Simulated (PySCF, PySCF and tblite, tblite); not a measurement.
# C7H10NS−: a path driven as rotation about a bond, and NMR exchange, part 2 of 3

PySCF and tblite. Atoms count from 0. The steps go on from the part before.

### Step 7. Shieldings, saddle of leg 1: BP86/pcSseg-1 in chloroform

Job settings and geometry (Å):

```
{"job": {"kind": "nmr", "xc": "BP86", "basis": "pcSseg-1", "solvent": "chloroform", "pop": false}, "charge": -1, "multiplicity": 1}
C     -2.356597    -0.902191     0.387123
S     -1.621546     0.342060     1.491525
C     -0.249405     1.019630     0.445152
C     -0.830766     1.497832    -0.884981
C      0.932354     0.131267     0.272138
C      1.075554    -1.268236     0.320786
C      2.399229    -1.516526     0.010198
N      3.084713    -0.383073    -0.239441
C      2.195556     0.607851    -0.071300
H     -2.887282    -1.613649     1.013467
H     -1.558418    -1.398802    -0.153190
H     -3.051135    -0.424960    -0.301400
H      0.038268     1.902286     1.033943
H     -1.101125     0.650302    -1.512866
H     -0.070746     2.073708    -1.411132
H     -1.710773     2.126347    -0.732757
H      0.335065    -2.007260     0.593663
H      2.892786    -2.479328    -0.047366
H      2.484269     1.642741    -0.213560
```

Output:

```text
coarse grid: 16488 points
cycle   1  E = -725.5311276074  dE =  9.735e-01  |g| = 7.524e-01  |ddm| = 4.213e+00
cycle   2  E = -725.3180295199  dE =  2.131e-01  |g| = 1.197e+00  |ddm| = 2.844e+00
cycle   3  E = -725.6944484711  dE = -3.764e-01  |g| = 1.379e-01  |ddm| = 1.913e+00
cycle   4  E = -725.6978749707  dE = -3.426e-03  |g| = 7.064e-02  |ddm| = 2.159e-01
cycle   5  E = -725.6987884777  dE = -9.135e-04  |g| = 2.688e-02  |ddm| = 1.045e-01
cycle   6  E = -725.6989389440  dE = -1.505e-04  |g| = 9.881e-03  |ddm| = 3.974e-02
cycle   7  E = -725.6989606669  dE = -2.172e-05  |g| = 3.223e-03  |ddm| = 1.247e-02
cycle   8  E = -725.6989632526  dE = -2.586e-06  |g| = 7.875e-04  |ddm| = 4.587e-03
final grid: 154920 points
cycle   9  E = -725.7754738970  dE = -8.006e-05  |g| = 7.120e-03  |ddm| = 6.358e-02
cycle  10  E = -725.7754522682  dE =  2.163e-05  |g| = 1.152e-02  |ddm| = 1.868e-02
cycle  11  E = -725.7754859706  dE = -3.370e-05  |g| = 1.437e-03  |ddm| = 1.264e-02
cycle  12  E = -725.7754864669  dE = -4.963e-07  |g| = 4.663e-04  |ddm| = 1.969e-03
cycle  13  E = -725.7754865135  dE = -4.661e-08  |g| = 1.637e-04  |ddm| = 6.705e-04
cycle  14  E = -725.7754865193  dE = -5.853e-09  |g| = 6.211e-05  |ddm| = 2.477e-04
cycle  15  E = -725.7754865202  dE = -8.740e-10  |g| = 1.992e-05  |ddm| = 8.486e-05
converged SCF energy = -725.7754865202

GIAO shielding tensors (ppm)
atom      isotropic    diamagn.    paramagn.     s11        s22        s33       span
  0 C      166.776     251.840     -85.064    157.077    162.734    180.516     23.439
  1 S      465.413    1057.561    -592.148    332.500    373.384    690.356    357.856
  2 C      132.068     245.464    -113.397    113.721    132.729    149.753     36.033
  3 C      149.151     249.016     -99.866    115.572    149.428    182.452     66.880
  4 C       59.245     253.061    -193.816     -3.790     43.782    137.742    141.532
  5 C       83.730     249.257    -165.527      6.598     91.706    152.887    146.289
  6 C       57.679     255.763    -198.084    -15.110     71.625    116.523    131.633
  7 N      -17.419     343.955    -361.374   -208.816    -82.049    238.608    447.424
  8 C       57.355     250.936    -193.580    -13.995     75.148    110.914    124.909
  9 H       29.721      29.548       0.173     25.175     26.648     37.341     12.166
 10 H       28.324      32.498      -4.174     21.627     29.447     33.898     12.270
 11 H       29.111      30.422      -1.311     23.690     27.509     36.133     12.443
 12 H       27.391      31.522      -4.131     22.510     26.729     32.934     10.424
 13 H       29.851      31.926      -2.074     26.891     30.123     32.539      5.647
 14 H       30.021      31.256      -1.235     25.071     29.331     35.663     10.592
 15 H       30.075      30.930      -0.854     25.057     28.356     36.812     11.755
 16 H       25.595      33.500      -7.905     22.782     24.674     29.328      6.546
 17 H       25.272      32.074      -6.802     22.386     25.393     28.036      5.651
 18 H       25.166      33.651      -8.484     22.256     24.687     28.556      6.300
```

It took 24 s on 1 thread of Arm Neoverse V2, shared host; peak memory 0.92 GiB.

This run: HOMO -3.04 eV, LUMO 0.97 eV.

### Step 8. Shieldings, end: BP86/pcSseg-1 in chloroform

Job settings and geometry (Å):

```
{"job": {"kind": "nmr", "xc": "BP86", "basis": "pcSseg-1", "solvent": "chloroform", "pop": false}, "charge": -1, "multiplicity": 1}
C     -1.827371    -0.893374     1.100347
S     -1.736014     0.905478     1.228178
C     -0.275815     1.255323     0.014243
C     -0.900734     1.436204    -1.358618
C      0.772073     0.241630     0.085106
C      0.933915    -0.927311    -0.704197
C      2.089658    -1.522374    -0.250173
N      2.655805    -0.831344     0.767466
C      1.855018     0.219467     0.968978
H     -2.097540    -1.291878     2.074036
H     -0.833296    -1.238558     0.806578
H     -2.571596    -1.180069     0.358827
H      0.066669     2.214769     0.412907
H     -1.347136     0.502685    -1.695418
H     -0.132754     1.728489    -2.075622
H     -1.675611     2.203027    -1.334203
H      0.304082    -1.267337    -1.514236
H      2.550702    -2.432953    -0.611721
H      2.079972     0.948805     1.735423
```

Output:

```text
coarse grid: 16488 points
cycle   1  E = -725.5436628339  dE =  9.515e-01  |g| = 7.407e-01  |ddm| = 4.199e+00
cycle   2  E = -725.3314218948  dE =  2.122e-01  |g| = 1.182e+00  |ddm| = 2.757e+00
cycle   3  E = -725.7001298126  dE = -3.687e-01  |g| = 1.582e-01  |ddm| = 1.888e+00
cycle   4  E = -725.7056956358  dE = -5.566e-03  |g| = 6.074e-02  |ddm| = 2.532e-01
cycle   5  E = -725.7062763223  dE = -5.807e-04  |g| = 3.039e-02  |ddm| = 9.936e-02
cycle   6  E = -725.7064698392  dE = -1.935e-04  |g| = 1.004e-02  |ddm| = 4.361e-02
cycle   7  E = -725.7064924780  dE = -2.264e-05  |g| = 3.087e-03  |ddm| = 1.244e-02
cycle   8  E = -725.7064948195  dE = -2.341e-06  |g| = 7.906e-04  |ddm| = 4.084e-03
final grid: 154920 points
cycle   9  E = -725.7814934038  dE = -6.523e-05  |g| = 6.306e-03  |ddm| = 5.700e-02
cycle  10  E = -725.7814742214  dE =  1.918e-05  |g| = 1.057e-02  |ddm| = 1.785e-02
cycle  11  E = -725.7815029949  dE = -2.877e-05  |g| = 1.349e-03  |ddm| = 1.219e-02
cycle  12  E = -725.7815034946  dE = -4.998e-07  |g| = 3.477e-04  |ddm| = 1.646e-03
cycle  13  E = -725.7815035178  dE = -2.319e-08  |g| = 1.756e-04  |ddm| = 5.335e-04
cycle  14  E = -725.7815035254  dE = -7.584e-09  |g| = 5.034e-05  |ddm| = 2.485e-04
cycle  15  E = -725.7815035260  dE = -5.441e-10  |g| = 1.688e-05  |ddm| = 7.512e-05
converged SCF energy = -725.7815035260

GIAO shielding tensors (ppm)
atom      isotropic    diamagn.    paramagn.     s11        s22        s33       span
  0 C      168.080     250.973     -82.893    155.359    165.012    183.870     28.511
  1 S      433.892    1057.628    -623.735    210.971    394.777    695.929    484.958
  2 C      127.560     244.610    -117.050     94.479    133.617    154.584     60.105
  3 C      153.910     247.422     -93.512    124.712    158.074    178.946     54.234
  4 C       65.246     254.390    -189.145     -6.946     60.429    142.253    149.199
  5 C       73.921     250.191    -176.270    -20.245     83.399    158.610    178.854
  6 C       56.105     255.229    -199.124    -18.111     68.857    117.568    135.678
  7 N      -26.689     342.142    -368.832   -225.085    -92.657    237.673    462.758
  8 C       52.069     250.028    -197.959    -20.971     66.061    111.116    132.087
  9 H       30.247      29.738       0.510     24.919     27.206     38.617     13.698
 10 H       28.790      29.967      -1.177     22.408     26.387     37.575     15.167
 11 H       29.669      30.600      -0.932     24.534     26.766     37.706     13.172
 12 H       26.932      31.856      -4.924     23.898     24.926     31.973      8.075
 13 H       29.838      31.453      -1.615     26.523     29.175     33.817      7.293
 14 H       30.148      29.925       0.223     25.506     27.805     37.132     11.626
 15 H       30.144      30.071       0.073     25.843     28.432     36.157     10.314
 16 H       25.456      34.157      -8.701     23.072     24.431     28.865      5.793
 17 H       25.023      32.096      -7.072     22.290     25.196     27.584      5.295
 18 H       24.917      33.194      -8.277     21.942     24.271     28.539      6.597
```

Run time: 24 s. Hardware: 1 thread of Arm Neoverse V2, shared host; peak memory 0.87 GiB.

In short: HOMO -3.19 eV, LUMO 0.78 eV.

### Step 9. The path in numbers

Job settings and geometry (Å):

```
{"job": {"smiles": "CSC(C)c1ccn[cH-]1", "charge": -1, "mult": 1, "motion": "rotation", "what": "aryl alkyl", "atoms": [4, 2], "drives": [{"terms": [["t", [5, 4, 2, 1], 0.16666666666666666], ["t", [5, 4, 2, 3], 0.16666666666666666], ["t", [5, 4, 2, 12], 0.16666666666666666], ["t", [8, 4, 2, 1], 0.16666666666666666], ["t", [8, 4, 2, 3], 0.16666666666666666], ["t", [8, 4, 2, 12], 0.16666666666666666]], "by": 180, "n": 12}], "study": "path", "level": {"kind": "nmr", "xc": "BP86", "basis": "pcSseg-1", "solvent": "chloroform"}, "fields": [200, 300, 900], "first": 4, "seed": 62, "kind": "path"}, "charge": -1, "multiplicity": 1}
C     -2.008720    -1.092017    -0.386099
S     -2.048538     0.107434     0.961528
C     -0.349919     0.980192     0.678040
C     -0.605735     2.085702    -0.331540
C      0.702029     0.037474     0.311926
C      1.504936    -0.721387     1.195380
C      2.344035    -1.462266     0.395311
N      2.125694    -1.236889    -0.922453
C      1.128888    -0.346064    -0.967974
H     -2.464088    -2.014669    -0.037537
H     -0.954859    -1.253945    -0.633838
H     -2.553769    -0.707864    -1.247128
H     -0.189143     1.398530     1.676172
H     -0.884260     1.660502    -1.293494
H      0.300437     2.676811    -0.467538
H     -1.410327     2.739399     0.006712
H      1.464141    -0.703770     2.274484
H      3.112997    -2.158798     0.704202
H      0.776397     0.020875    -1.923614
```

Output:

```text
stationary points (kcal/mol above the start)
  n  kind          group   xTB      DFT    lowest mode
  0  minimum      C1       0.00     0.00      61.4
  1  saddle       C1       7.17     4.32     -56.2
  2  minimum      C1       0.55     0.16      50.2

GFN2-xTB energies: T/K, barrier G, reaction G (kcal/mol), k forward, k back (1/s)
 150.00     7.40     0.44       52.1        229
 200.00     7.49     0.42   2.71e+04   7.84e+04
 250.00     7.60     0.40   1.19e+06   2.68e+06
 298.15     7.70     0.38    1.4e+07   2.68e+07
 350.00     7.83     0.37   9.46e+07    1.6e+08
 400.00     7.95     0.35   3.77e+08   5.86e+08
 500.00     8.21     0.32   2.68e+09   3.69e+09

BP86/pcSseg-1 + D3(BJ), IEF-PCM chloroform energies: T/K, barrier G, reaction G (kcal/mol), k forward, k back (1/s)
 150.00     4.54     0.05   7.53e+05   8.85e+05
 200.00     4.64     0.03   3.58e+07   3.84e+07
 250.00     4.74     0.01   3.74e+08   3.81e+08
 298.15     4.85    -0.01   1.74e+09   1.71e+09
 350.00     4.97    -0.03   5.74e+09   5.52e+09
 400.00     5.10    -0.04   1.37e+10    1.3e+10
 500.00     5.36    -0.08   4.74e+10   4.39e+10
```

Barriers by level (kcal/mol; entropies in cal/(mol K)). Zero-point and thermal terms come from xTB in every row. ΔG‡ leaves symmetry out; the rate counts one path; effective ΔG‡, where given, is the barrier that would give that rate by Eyring's equation alone:

```
                                     level   ΔE‡  with zero-point   ΔH‡   ΔS‡  ΔG‡ (298 K)  ΔE of reaction  k at 298 K (1/s)  effective ΔG‡
                                  GFN2-xTB  7.17             7.20  6.65  -3.5         7.70            0.55           1.4e+07           7.70
BP86/pcSseg-1 + D3(BJ), IEF-PCM chloroform  4.32             4.34  3.80  -3.5         4.85            0.16           1.7e+09           4.85
```

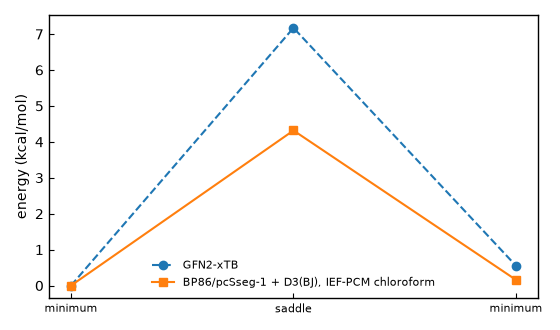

The xTB stationary points, at both levels.

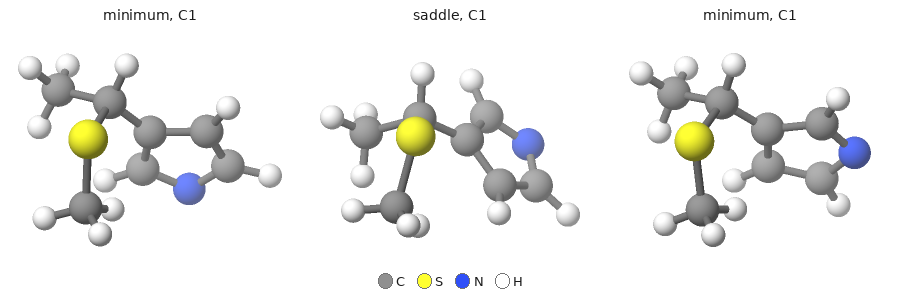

The stationary points in order.

Sites that the driver pairs across this motion, and where their lines would merge (no couplings; faster rotations or exchange between molecules can average them sooner):

```csv
nucleus,sites: shielding (ppm),proton frequency (MHz),spread (Hz),coalescence (K),lines at 298 K
$^{13}$C,C6: 53.1; C6 (end): 56.1,900,674,104,–
$^{15}$N,N7: -19.5; N7 (end): -26.7,900,656,104,–
$^{13}$C,C5: 76.7; C5 (end): 73.9,900,621,104,–
$^{13}$C,C8: 49.6; C8 (end): 52.1,900,564,104,–
$^{1}$H,H16: 25.77; H16 (end): 25.46,900,285,100,–
$^{13}$C,C0: 169.1; C0 (end): 168.1,900,223,99,–
$^{13}$C,C3: 154.8; C3 (end): 153.9,900,204,99,–
$^{1}$H,H18: 24.72; H18 (end): 24.92,900,178,98,–
```

Rows that set an atom against itself at the end compare its shielding in the two forms.

(Part 2 of 3 ends here.)
